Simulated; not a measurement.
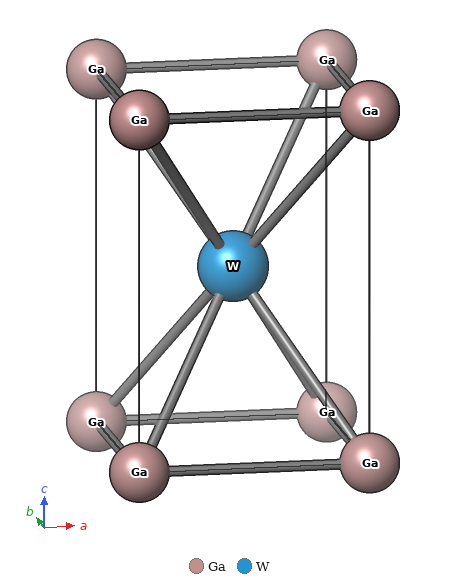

The structure above is drawn in ball-and-stick style and viewed slightly off an axis. The frame is the conventional unit cell; atoms at its boundary are shown with their periodic copies. Cell: a = 2.73 Å, b = 2.73 Å, c = 4.21 Å, α = 90.00°, β = 90.00°, γ = 90.00°.

The cell started as a structure type filled with these elements by a generator (whether the compound takes this form wasn't checked). Earlier steps of the study may have refined or changed the cell and positions. A calculation with the program used it as input.

What can be read from this drawing?

It has the composition GaW. Space group: P4/mmm (No. 123). Lattice: primitive tetragonal. The arrangement is known as CuAu (L1₀) type. The cell holds 2 atoms (1 Ga, 1 W), Z = 1. The neighbours of Ga are eight W and four Ga in a cuboctahedral arrangement (about 2.9 Å to W, 2.7 Å to Ga). About every W there are eight Ga and four W in a cuboctahedral arrangement (about 2.9 Å to Ga, 2.7 Å to W). The bonds build a three-dimensional framework.

Method used: DFT PBE, scalar-relativistic, plane waves, PAW. It ran with a basis cut at 420 eV, a 20×20×14 mesh of k-points, Gaussian smearing of 0.1 eV, no spin polarisation.

How large a gap does the method give, if there is one?

A metal: bands cross the Fermi level.

Give the Bader charge of each element.

Ga +0.03 e; W -0.03 e.

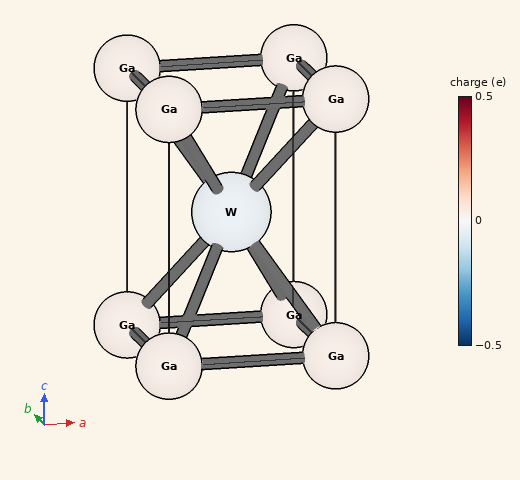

The atoms coloured by those charges. The run's cell of 2 atoms is drawn.

Can this geometry be taken as optimised?

Yes. All forces vanish to within 0.01 eV/Å. The pressure is 0.0 GPa, close to zero.

Timing: the PBE single point behind this (2 atoms in its input) needed 27 s (wall time) on one thread of AMD EPYC 9R45 (Zen 5), with a peak memory of 0.64 GiB. Launch command: `dft run input.yaml --threads 1 --pin off --max-ram 2560MiB --backend cpu --events-out ev --progress --plain --runs-dir out`. The host was shared, and the program was a development build.
